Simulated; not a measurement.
# ScAgSeS (built on the sites of a database entry of ScAgSe2): from the cell to its phonons, part 2 of 3

Task: relax ScAgSeS (built on the sites of a database entry of ScAgSe2), then find its harmonic phonons.

DFT LDA, scalar-relativistic, plane waves, PAW.

So far. Step 4 (Relaxing to small forces for the phonons): The largest force component left is 0.72 meV/Å and the pressure is -0.002 GPa, within the tolerances set. The cell now holds 18.86 Å³/atom. The relaxed cell has a = 3.720, c = 6.295 Å (conventional setting).

The structure was built from a prototype and need not be the compound's stable phase.

## 5. Linear response at the zone centre

The zone centre comes first: it holds the modes that light can see, as far as symmetry allows. The response to a homogeneous field gives the Born charges and the dielectric tensor.

input.yaml

```yaml
crystal:
  lattice:
    - [3.7201870364, 2.7875e-06, 0.0]
    - [-1.8600959323, 3.2217750866, 0.0]
    - [0.0, 0.0, 6.2952008235]
  atoms:
    - { symbol: Sc, position: [0.0, 0.0, -0.0119218125] }
    - { symbol: Ag, position: [0.0, 0.0, 0.5090064319] }
    - { symbol: Se, position: [0.3333333333, 0.6666666667, 0.2378053191] }
    - { symbol: S, position: [0.6666666667, 0.3333333333, 0.7651100615] }
kpoints:
  mp_grid: { grid: [9, 9, 6] }
hamiltonian:
  xc: lda
scf:
  occupations: { method: fixed }
output:
  eigenvalues: true
phonons:
  method: dfpt
  dielectric: true
  rigid_motions: translations
```

Command:

```
> dft run input.yaml --threads 8 --pin off --max-ram 14336MiB --backend cpu --events-out ev --progress --plain --runs-dir out
```

Numbers of over 12 decimals in the logs are rounded to 6 here.

The program printed:

```text
[...]
Crystal: 4 atoms, lattice volume = 75.452 Å³
Basis set: ecut = 420 eV, 1473 PW (Γ), exchange–correlation on 50×50×90 points (8 copies of the dense FFT grid, shifted against one another)
Bands: 32, of which v1, the nominal top of the filled ones, is band 26 counted from 1 (25 counted from 0)
Symmetry: 6 space group operations
k-points: 140 of 486 (irreducible under 2 space group operations, time reversal used)
[...]
SCF iter   1: F=—  HF=-15804.693851 eV  |F-HF|=—  |Δ(HF+E_count)|=         —  Δρ=7.66e-3  dr2=3.77e-2  ethr=1.77e-3  ⟨swp⟩=4.0  Hψ=13954  notcnv=0  defer=171
[...]
SCF iter  10: F=-15804.684037 eV  HF=-15804.684037 eV  |F-HF|=1.82e-11  |Δ(HF+E_count)|=  3.64e-11  Δρ=1.80e-7  dr2=3.90e-11  ethr=1.00e-12  ⟨swp⟩=10.9  Hψ=21964  notcnv=0
SCF 1 converged in 10 iterations: F = -15804.684037 eV  dr2 = 3.90e-11
[...]
NSCF: frozen V_eff on 4 k-points
DFPT response loops at Γ: preconditioner auto → Resta (q_TF=auto, 2.564 Å⁻¹)  ε∞=12.6 (no band partly filled); β = 1.00, the filter's whole step (`scf.mixing.beta` (0.50) is not read by the response loops at its default; to damp them type it under 1.00, their step now; it binds the ground state too); Broyden in place of MSR1
── the response to a field inside a basis, on 14×14×8 k-points: an SCF that follows is theirs, and a resumed run solves both again ──
Bands: 27, of which v1, the nominal top of the filled ones, is band 26 counted from 1 (25 counted from 0)
k-points: 420 of 1568 (irreducible under 2 space group operations, time reversal used)
[...]
Eigensolver: Dense (420 Hₖ)
SCF iter   1: F=—  HF=-15804.670755 eV  |F-HF|=—  |Δ(HF+E_count)|=         —  Δρ=1.92e-4  dr2=6.70e-6  ethr=1.00e-1
[...]
SCF iter   4: F=-15804.670756 eV  HF=-15804.670756 eV  |F-HF|=8.95e-10  |Δ(HF+E_count)|=   1.72e-8  Δρ=4.69e-6  dr2=1.63e-8  ethr=5.24e-10
SCF 1 converged in 4 iterations: F = -15804.670756 eV  dr2 = 1.63e-8
[...]
WARN: field response: ε∞ stands inside a basis, on 14×14×8 points; the force constants stand on the 9×9×6 k-mesh, whose period is 11.42 times the interband length at k = (0.0000, 0.0000, -0.5000), direct gap 1.345 eV, under 14: take them and everything formed from them as unconverged, and compare with a denser kpoints.mp_grid
SCF converged after 10 iterations
Free energy (F): -15804.684037 eV
[...]
Internal energy: -15804.684037 eV  (E = F + TS)
E sigma→0 (E₀):  -15804.684037 eV
Fermi energy:    11.462285 eV
[...]
--- Band table (eV; the first three rows and the last of 140) ---
  k-point 0: bands = [... 22 lower, 9.4630, 10.0781, 10.5623, 10.5623, 13.0224, 13.0224, 13.4667, 13.9408, ... 2 higher]
  k-point 1: bands = [... 22 lower, 9.2257, 9.5895, 10.8363, 10.8363, 12.9763, 12.9763, 13.3889, 14.3562, ... 2 higher]
  k-point 2: bands = [... 22 lower, 8.8845, 8.8845, 11.2643, 11.2643, 12.8711, 12.8711, 13.0933, 15.1885, ... 2 higher]
  k-point 139: bands = [... 22 lower, 8.5322, 8.8525, 10.0007, 10.0907, 12.8360, 13.1607, 14.0787, 14.6771, ... 2 higher]
--- Phonons (Γ-DFPT): 8 representative perturbations + reference, on 140 of 486 k-points (Σ response iterations 26) ---
  k mesh reduced under 2 symmetry operations, with k and −k counted as one. Each operation leaves every solved perturbation unchanged. A smaller set is not considered because the run solves the response to a homogeneous field
  ASR residual: 3.416e-5 → 0.000e0 eV/Å²; symmetrization residual: 2.469e-4 eV/Å²
  ASR residual per site (eV/Å²): 3.42e-5 9.73e-6 3.14e-5 1.67e-5
  Γ frequencies (cm⁻¹): 0.00 0.00 0.00 61.87 61.87 126.77 162.17 162.17 219.01 219.01 235.05 299.51
  ε∞ (high-frequency dielectric tensor):
       14.279134     0.000000    -0.000000
        0.000000    14.279134    -0.000000
       -0.000000     0.000000    15.082914
  ε⁰ (static dielectric tensor: ions relaxed, cell fixed):
       31.144828     0.000000    -0.000000
        0.000000    31.144828    -0.000000
       -0.000000    -0.000000    21.792447
  ε⁰ − ε∞ (ionic part):
       16.865694     0.000000    -0.000000
        0.000000    16.865694    -0.000000
       -0.000000    -0.000000     6.709533
  softest optical mode at Γ: 61.87 cm⁻¹; the repairs (sum rule, projections) moved no ω² at Γ by more than (5.03 cm⁻¹)²
  Born effective charges Z* (e; rows j = field, columns β = displacement):
    site 0:
         4.70861    0.00000   -0.00000
         0.00000    4.70861   -0.00000
        -0.00000   -0.00000    3.57997
    site 1:
         1.60254    0.00000   -0.00000
         0.00000    1.60254   -0.00000
        -0.00000   -0.00000    1.46133
    site 2:
        -3.03180   -0.00000    0.00000
        -0.00000   -3.03180    0.00000
         0.00000    0.00000   -2.38950
    site 3:
        -3.27934   -0.00000    0.00000
        -0.00000   -3.27934    0.00000
         0.00000    0.00000   -2.65181
  Z* charge neutrality: 3.336e-3 e pre-enforcement
  solved inside a basis spanned on kpoints, on 14×14×8 k-points, its susceptibility summed on 18×18×10: ε∞ is read to err by 5.4e-2, Z* by 2.4e-2 e (field_mesh: kpoints solves on kpoints); Z* is corrected for what the basis lacks
  optical modes at Γ without the LO–TO term, one row a degenerate level:
      ω (cm⁻¹)  modes    IR ((D/Å)²/amu)
         61.87      2             0.6329
        126.77      1             1.6203
        162.17      2             6.3551
        219.01      2            37.7145
        235.05      1             0.1689
        299.51      1            11.9731
  optical modes at Γ + LO–TO along q̂ = [1.0000, 0.0000, 0.0000]:
      ω (cm⁻¹)  modes    IR ((D/Å)²/amu)
         61.87      1             0.3164
         64.20      1             0.0691
        126.77      1             1.6203
        162.17      1             3.1776
        168.75      1             0.3540
        219.01      1            18.8572
        235.05      1             0.1689
        299.51      1            11.9731
        299.57      1            21.9282
  optical modes at Γ + LO–TO along q̂ = [0.0000, 1.0000, 0.0000]:
      ω (cm⁻¹)  modes    IR ((D/Å)²/amu)
         61.87      1             0.3164
         64.20      1             0.0691
        126.77      1             1.6203
        162.17      1             3.1776
        168.75      1             0.3540
        219.01      1            18.8572
        235.05      1             0.1689
        299.51      1            11.9731
        299.57      1            21.9282
  optical modes at Γ + LO–TO along q̂ = [0.0000, 0.0000, 1.0000]:
      ω (cm⁻¹)  modes    IR ((D/Å)²/amu)
         61.87      2             0.6329
        135.52      1             0.9181
        162.17      2             6.3551
        219.01      2            37.7145
        235.48      1             0.0676
        336.16      1            12.7765
```

Run time: 95 s. Hardware: 8 threads of Arm Neoverse V2, shared host; peak memory 2.9 GiB.

Numbers from this step:

```
sum-rule residual before enforcement                    : 3.42e-5 eV/Å²
miss of the charge sum rule                             : 0.003336 e
estimated error of the dielectric tensor                : 0.05387
estimated error of the Born charges                     : 0.02435 e
point group                                             : 3m
highest optical mode at the zone centre (no LO-TO term) : 299.5 cm⁻¹
lowest optical zone-centre mode                         : 61.87 cm⁻¹
mean high-frequency dielectric constant                 : 14.55
largest Born charge (third of the trace)                : 4.332 e
mean static dielectric constant                         : 28.03
top of the zone-centre spectrum with the field          : 336.2 cm⁻¹
```

Without the LO-TO term. Patterns of degenerate modes are one choice out of their space. Modes at Γ, with each element's share of the kinetic energy:

| mode | frequency (cm⁻¹) | symmetry | Sc % | Ag % | Se % | S % |
| --- | --- | --- | --- | --- | --- | --- |
| 1 | 0.0 | acoustic | 17 | 41 | 30 | 12 |
| 2 | 0.0 | acoustic | 17 | 41 | 30 | 12 |
| 3 | 0.0 | acoustic | 17 | 41 | 30 | 12 |
| 4 | 61.9 | E | 18 | 58 | 15 | 8 |
| 5 | 61.9 | E | 18 | 58 | 15 | 8 |
| 6 | 126.8 | A1 | 5 | 58 | 29 | 8 |
| 7 | 162.2 | E | 26 | 1 | 55 | 19 |
| 8 | 162.2 | E | 26 | 1 | 55 | 19 |
| 9 | 219.0 | E | 39 | 0 | 0 | 61 |
| 10 | 219.0 | E | 39 | 0 | 0 | 61 |
| 11 | 235.1 | A1 | 18 | 1 | 40 | 41 |
| 12 | 299.5 | A1 | 60 | 1 | 1 | 39 |

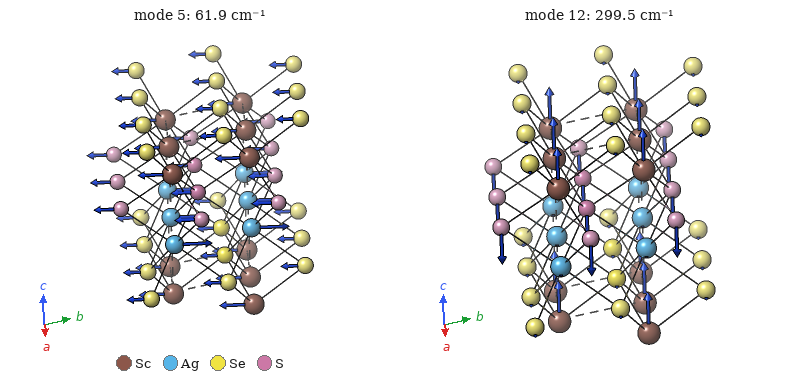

Displacement patterns of modes 5 and 12 at Γ; arrows are exaggerated. 2×1×1 cells are drawn. Some periodic images of atoms are drawn too.

Optical modes at the zone centre, without and with the macroscopic field of the longitudinal modes; each column is sorted by frequency, so a row need not hold one and the same mode. Modes with and without the field, by row:

| rank among optical modes | no field (cm⁻¹) | q along (1, 0, 0) (cm⁻¹) | q along (0, 0, 1) (cm⁻¹) |
| --- | --- | --- | --- |
| 1 | 61.9 | 61.9 | 61.9 |
| 2 | 61.9 | 64.2 | 61.9 |
| 3 | 126.8 | 126.8 | 135.5 |
| 4 | 162.2 | 162.2 | 162.2 |
| 5 | 162.2 | 168.8 | 162.2 |
| 6 | 219 | 219 | 219 |
| 7 | 219 | 235.1 | 219 |
| 8 | 235.1 | 299.5 | 235.5 |
| 9 | 299.5 | 299.6 | 336.2 |

Born charge (rows field, columns displacement) (e), principal values of the symmetric part by kind of site:

| atom | atoms with these values | low | middle | high | mean |
| --- | --- | --- | --- | --- | --- |
| Sc1 | 1 | 3.58 | 4.71 | 4.71 | 4.33 |
| Ag2 | 1 | 1.46 | 1.60 | 1.60 | 1.56 |
| Se3 | 1 | -3.03 | -3.03 | -2.39 | -2.82 |
| S4 | 1 | -3.28 | -3.28 | -2.65 | -3.07 |

In full for Ag2:

```
1.60 0.00 0.00
0.00 1.60 0.00
0.00 0.00 1.46
```

High-frequency dielectric tensor:

```
14.28  0.00  0.00
 0.00 14.28  0.00
 0.00  0.00 15.08
```

Static dielectric tensor (ions relaxed, fixed cell):

```
31.14  0.00  0.00
 0.00 31.14  0.00
 0.00  0.00 21.79
```

Transverse modes. Infrared lines, with heights relative to the strongest:

| position (cm⁻¹) | label | relative intensity |
| --- | --- | --- |
| 62 | E | 1.7 |
| 127 | A1 | 4.3 |
| 162 | E | 17 |
| 219 | E | 100 |
| 235 | A1 | 0.4 |
| 300 | A1 | 32 |

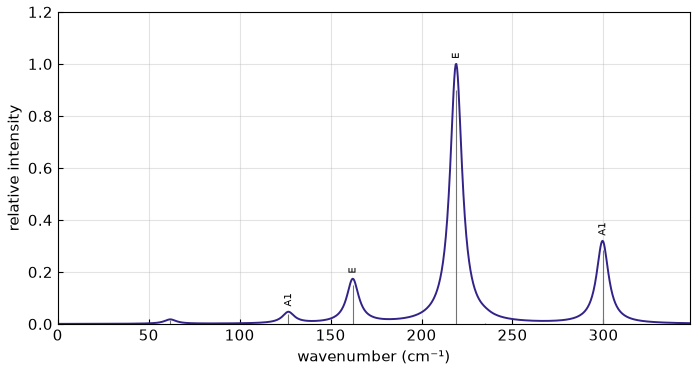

The infrared spectrum, broadened with Lorentzians of width 8 cm⁻¹; bars mark the lines.

Before it was imposed, the acoustic sum rule was missed by 3.4e-5 eV/Å² and the charge sum rule by 0.0033 e. Small misses are needed for a sound result but don't prove that mesh and cutoff are converged. The lowest optical mode is real, 61.9 cm⁻¹.

The log warns of the k mesh: “the force constants stand on the 9×9×6 k-mesh, whose period is 11.42 times the interband length at k = (0.0000, 0.0000, -0.5000), direct gap 1.345 eV, under 14: take them and everything formed from them as unconverged”.

## 6. The dispersion

The mesh has a single point along some directions, so zone-edge points there are not solved. Linear response on a 3×3×1 q mesh gives force constants as far as a supercell of that size would, and the tensors from the zone-centre run are typed in so that the long-range dipole term is interpolated apart.

input.yaml, the sections that differ from step 5:

```yaml
phonons:
  method: dfpt
  qmesh: [3, 3, 1]
  temperatures: { t_max: 1000, t_step: 50 }
  qpath:
    path:
      - [[0.0, 0.0, 0.0], [0.5, 0.0, 0.0], [0.33333333, 0.33333333, 0.0], [0.0, 0.0, 0.0], [0.0, 0.0, 0.5], [0.5, 0.0, 0.5], [0.33333333, 0.33333333, 0.5], [0.0, 0.0, 0.5]]
      - [[0.5, 0.0, 0.5], [0.5, 0.0, 0.0]]
      - [[0.33333333, 0.33333333, 0.5], [0.33333333, 0.33333333, 0.0]]
    npoints: 10
  non_analytic_term:
    high_frequency_dielectric_tensor: [[14.2791, 0.0, 0.0], [0.0, 14.2791, 0.0], [0.0, 0.0, 15.0829]]
    born_effective_charges:
      - { species: Sc, tensor: [[4.7086, 0.0, 0.0], [0.0, 4.7086, 0.0], [0.0, 0.0, 3.58]] }
      - { species: Ag, tensor: [[1.6025, 0.0, 0.0], [0.0, 1.6025, 0.0], [0.0, 0.0, 1.4613]] }
      - { species: Se, tensor: [[-3.0318, 0.0, 0.0], [0.0, -3.0318, 0.0], [0.0, 0.0, -2.3895]] }
      - { species: S, tensor: [[-3.2793, 0.0, 0.0], [0.0, -3.2793, 0.0], [0.0, 0.0, -2.6518]] }
    source: "zone-centre run at this cell"
# crystal, kpoints, hamiltonian, scf, output: as in step 5
```

The program printed:

```text
Warning: phonons: the dynamical matrix that this run interpolates holds no multipole term above the dipole-dipole one, and a site of this crystal is no centre of inversion, so its interpolated transverse optical and acoustic branches and sound speeds can stay off near Gamma, and the density of states and the thermodynamics with them. What a run solves at a wave vector of phonons.qpoints, Gamma apart, where the deck admits one, is free of this, and under fd what a larger phonons.supercell samples
[...]
Crystal: 4 atoms, lattice volume = 75.452 Å³
Basis set: ecut = 420 eV, 1473 PW (Γ), exchange–correlation on 50×50×90 points (8 copies of the dense FFT grid, shifted against one another)
Bands: 32, of which v1, the nominal top of the filled ones, is band 26 counted from 1 (25 counted from 0)
Symmetry: 6 space group operations
k-points: 62 of 486 (time reversal used)
[...]
SCF iter   1: F=—  HF=-15804.693858 eV  |F-HF|=—  |Δ(HF+E_count)|=         —  Δρ=7.67e-3  dr2=3.77e-2  ethr=1.77e-3  ⟨swp⟩=4.0  Hψ=6193  notcnv=0  defer=77
[...]
SCF iter  11: F=-15804.684037 eV  HF=-15804.684037 eV  |F-HF|=5.46e-12  |Δ(HF+E_count)|=  1.82e-12  Δρ=7.24e-8  dr2=6.50e-12  ethr=1.00e-12  ⟨swp⟩=10.2  Hψ=9402  notcnv=0
SCF 1 converged in 11 iterations: F = -15804.684037 eV  dr2 = 6.50e-12
[...]
DFPT response loops at q = (0, 0, 0) (fractional): preconditioner auto → Resta (q_TF=auto, 2.564 Å⁻¹)  ε∞=12.6 (no band partly filled); β = 1.00, the filter's whole step (`scf.mixing.beta` (0.50) is not read by the response loops at its default; to damp them type it under 1.00, their step now; it binds the ground state too); Broyden in place of MSR1
[...]
SCF converged after 11 iterations
Free energy (F): -15804.684037 eV
[...]
Internal energy: -15804.684037 eV  (E = F + TS)
E sigma→0 (E₀):  -15804.684037 eV
Fermi energy:    11.462285 eV
[...]
--- Band table (eV; the first three rows and the last of 62) ---
  k-point 0: bands = [... 22 lower, 9.4630, 10.0781, 10.5623, 10.5623, 13.0224, 13.0224, 13.4667, 13.9408, ... 2 higher]
  k-point 1: bands = [... 22 lower, 9.2257, 9.5895, 10.8363, 10.8363, 12.9763, 12.9763, 13.3889, 14.3562, ... 2 higher]
  k-point 2: bands = [... 22 lower, 8.8845, 8.8845, 11.2643, 11.2643, 12.8711, 12.8711, 13.0933, 15.1885, ... 2 higher]
  k-point 61: bands = [... 22 lower, 8.2249, 8.2295, 10.1311, 10.2584, 13.1945, 13.5099, 13.6134, 15.3522, ... 2 higher]
--- Phonons (Γ-DFPT): 8 representative perturbations + reference (Σ response iterations 26) ---
  ASR residual: 3.776e-5 → 0.000e0 eV/Å²; symmetrization residual: 1.350e-5 eV/Å²
  ASR residual per site (eV/Å²): 1.03e-5 3.22e-5 1.89e-5 3.78e-5
[...]
--- Phonons (arbitrary-q DFPT): 3 irreducible q on the 3×3×1 mesh ---
  q = [0.0000, 0.0000, 0.0000] (star 1, of the zone-centre solve; hermiticity 2.53e-6, symmetrization 5.92e-7): -0.00 0.00 0.00 61.87 61.87 126.77 162.17 162.17 219.01 219.01 235.05 299.51
  q = [0.0000, 0.3333, 0.0000] (star 6, 12 solved perturbations in 4968 linear systems a pass and spin channel, the states on 486 of 486 k-point pairs; hermiticity 2.70e-6, symmetrization 1.24e-6): 39.82 53.55 77.45 109.94 114.38 155.07 165.28 208.00 217.78 221.52 257.16 306.53
[...]
sum rule: each row above includes the acoustic sum rule's correction from the zone centre's row sums; it moved no ω² by more than (0.57 cm⁻¹)²
  mesh force constants: q→R imaginary residual 0.00e0; ASR residual 3.776e-5 → 0.000e0 eV/Å²; symmetrization residual 7.105e-15 eV/Å²
  interpolated dispersion: 94 rows × 12 modes
  density of states and harmonic sums: on the 21×21×10 q-mesh, interpolated from the force constants of a 3×3×1 supercell (with the dipole–dipole term of supplied tensors)
  largest difference from the sums on the solved wave vectors: F 9.19e-2 eV, S 1.20e-4 and C_V 2.76e-5 eV/K
  zero-point energy: 0.119196 eV/cell   skipped modes (ω ≤ 0): 8, of them read as no rigid motion or as one in doubt: 5 (1.224e-2 modes/cell left out, lowest -12.52 cm⁻¹)   left out of the sums: 1.08e-3 of the cell's modes: C_V's classical limit lies that fraction below 3 k_B per atom; for a crystal, a wire or a layer, F and S can be off by more, and a phonons.interpolated_qmesh denser along its periods is the remedy for the sampling
```

It took 4 min on 8 threads; peak memory 2.9 GiB.

Numbers from this step:

```yaml
sum_rule_residual_before_enforcement: 3.78e-5 eV/Å²
lowest_mode_on_the_q_mesh_acoustic_modes_at_gamma_apart: 39.82 cm⁻¹
highest_frequency_at_a_solved_wavevector_no_lo_to_term_at_gamma: 306.5 cm⁻¹
```

(Continued in part 3 of 3.)

[Logs are printed without paths, hosts, clocks, repeated set-up lines and the standing remarks that a program may print on its own settings, such as how far it seeks lower states.]

[Hosts, paths, dates, database ids (printed as entryN), source tags and the programs' standing remarks are cut or masked in the printed files.]
